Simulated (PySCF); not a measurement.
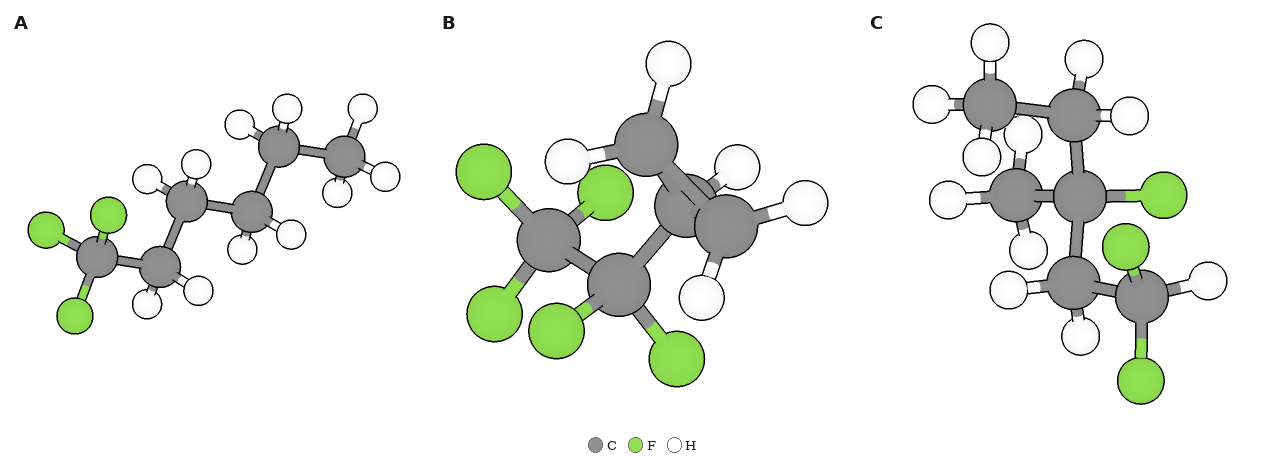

Source: calculation with PySCF.

**Which panel belongs to which SMILES?**
(1) CCCCCC(F)(F)F
(2) CC[C@@](C)(F)CC(F)F
(3) FC(F)(F)C(F)(F)C1CC1

A is (1), B is (3), C is (2).

Cost: 3 timed runs behind this (inputs of 15 to 20 atoms) took 2.2 to 2.5 min of wall time each, on one thread of various Arm Neoverse and Intel Xeon processors. The hosts were shared with other jobs.
